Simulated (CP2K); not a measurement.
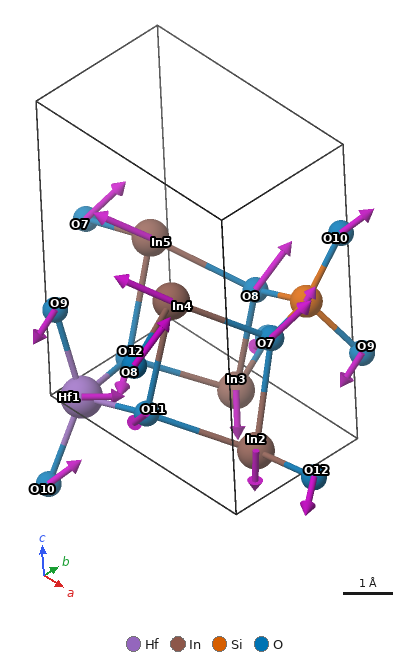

A relaxation of a crystal of HfIn$_{4}$SiO$_{6}$ (a generated structure, set up in Cm). The starting structure is drawn; purple arrows show the displacements (the part carried along by the change of the cell is left out), 50 times their true length.

The picture is a ball-and-stick view of the cell of the calculation, seen slightly off an axis.

The run lets cell and atoms move.

Level of theory: Kohn-Sham DFT of a periodic cell, PBE, GTH-PBE with UZH-DZVP basis (CP2K).

The input:
```
&GLOBAL
  PROJECT hfin4sio6_vcrelax
  RUN_TYPE CELL_OPT
  PRINT_LEVEL LOW
&END GLOBAL
&FORCE_EVAL
  METHOD QS
  STRESS_TENSOR ANALYTICAL
  &DFT
    BASIS_SET_FILE_NAME BASIS_MOLOPT_UZH
    POTENTIAL_FILE_NAME POTENTIAL_UZH
    &MGRID
      CUTOFF 600
      REL_CUTOFF 60
      NGRIDS 4
    &END MGRID
    &QS
      METHOD GPW
      EPS_DEFAULT 1.0E-9
      EXTRAPOLATION USE_PREV_P
    &END QS
    &KPOINTS
      SCHEME MONKHORST-PACK 4 4 4
      GAMMA_CENTERED T
    &END KPOINTS
    &SCF
      SCF_GUESS ATOMIC
      EPS_SCF 1.0E-6
      MAX_SCF 100
      ADDED_MOS 33
      CHOLESKY OFF
      EPS_EIGVAL 1.0E-7
      &DIAGONALIZATION ON
        ALGORITHM STANDARD
      &END DIAGONALIZATION
      &MIXING ON
        METHOD BROYDEN_MIXING
        ALPHA 0.4
        BETA 1.5
        NBUFFER 8
      &END MIXING
      &SMEAR ON
        METHOD FERMI_DIRAC
        ELECTRONIC_TEMPERATURE [K] 580.226
      &END SMEAR
    &END SCF
    &XC
      &XC_FUNCTIONAL PBE
      &END XC_FUNCTIONAL
    &END XC
    &PRINT
      &KPOINTS ON
      &END KPOINTS
      &MULLIKEN ON
        &EACH
          CELL_OPT 0
        &END EACH
        ADD_LAST NUMERIC
      &END MULLIKEN
      &MO ON
        ENERGIES T
        OCCUPATION_NUMBERS T
        &EACH
          QS_SCF 0
          CELL_OPT 0
        &END EACH
        ADD_LAST NUMERIC
      &END MO
    &END PRINT
  &END DFT
  &SUBSYS
    &CELL
      A 6.4455806663 0.0000000000 0.0000000000
      B -3.2077045204 5.5907192592 0.0000000000
      C -0.7712804980 -1.3317410983 6.3087170639
      PERIODIC XYZ
    &END CELL
    &COORD
      SCALED
      Hf  0.1017800000 0.1017800000 0.0091200000
      In  0.7922200000 0.4820400000 0.0081800000
      In  0.4820400000 0.7922200000 0.0081800000
      In  0.5447200000 0.2198300000 0.4839800000
      In  0.2198300000 0.5447200000 0.4839800000
      Si  0.8543300000 0.8543300000 0.4452300000
      O   0.8350000000 0.5882200000 0.3810400000
      O   0.5882200000 0.8350000000 0.3810400000
      O   0.0289900000 0.0289900000 0.2950000000
      O   0.9792000000 0.9792000000 0.6955500000
      O   0.4285200000 0.1451400000 0.0743500000
      O   0.1451400000 0.4285200000 0.0743500000
    &END COORD
    &KIND Hf
      BASIS_SET DZVP-MOLOPT-PBE-GTH-q12
      POTENTIAL GTH-PBE-q12
    &END KIND
    &KIND In
      BASIS_SET DZVP-MOLOPT-PBE-GTH-q13
      POTENTIAL GTH-PBE-q13
    &END KIND
    &KIND Si
      BASIS_SET DZVP-MOLOPT-PBE-GTH-q4
      POTENTIAL GTH-PBE-q4
    &END KIND
    &KIND O
      BASIS_SET DZVP-MOLOPT-PBE-GTH-q6
      POTENTIAL GTH-PBE-q6
    &END KIND
    &PRINT
      &ATOMIC_COORDINATES ON
      &END ATOMIC_COORDINATES
      &CELL ON
      &END CELL
    &END PRINT
  &END SUBSYS
  &PRINT
    &FORCES ON
    &END FORCES
    &STRESS_TENSOR ON
    &END STRESS_TENSOR
  &END PRINT
&END FORCE_EVAL
&MOTION
  &CELL_OPT
    OPTIMIZER BFGS
    MAX_ITER 40
    MAX_FORCE [eV*angstrom^-1] 0.05
    RMS_FORCE [eV*angstrom^-1] 0.05
    MAX_DR 1.0E-2
    RMS_DR 1.0E-2
    EXTERNAL_PRESSURE [bar] 0.0
    PRESSURE_TOLERANCE [bar] 300
    KEEP_SPACE_GROUP T
  &END CELL_OPT
  &PRINT
    &TRAJECTORY ON
    &END TRAJECTORY
    &CELL ON
    &END CELL
    &FORCES ON
    &END FORCES
    &STRESS ON
    &END STRESS
    &RESTART OFF
    &END RESTART
    &RESTART_HISTORY OFF
    &END RESTART_HISTORY
  &END PRINT
&END MOTION
```

Command:
```bash
OMP_NUM_THREADS=1 mpirun -n 6 cp2k.psmp -i hfin4sio6_vcrelax.inp -o hfin4sio6_vcrelax.out
```

### Describe the change and its energy.

The largest moves relative to the cell, 0.027 Å, are those of In atoms. Largest moves by element: In 0.027 Å, O 0.025 Å, Hf 0.018 Å, Si 0.007 Å. The volume changes by +0.1 %, with a = b 6.446 → 6.456 Å (+0.2 %), c 6.494 → 6.467 Å (−0.4 %), γ 119.8° → 119.7°. Some distances before and after: In–O 2.416 → 2.454 Å, In–O 2.381 → 2.410 Å, Hf–O 1.966 → 1.944 Å, In–O 2.462 → 2.483 Å. The space group stays Cm (No. 8). The energy falls by 23.8 meV per cell of the calculation in 14 geometry steps. Largest force component: 0.46 eV/Å at the start, 0.049 eV/Å at the end.

Cost: the PBE cell relaxation behind this (12 atoms in its input) took 7.4 min of wall time on 6 MPI ranks of Arm Neoverse V1. The host was shared with other jobs.
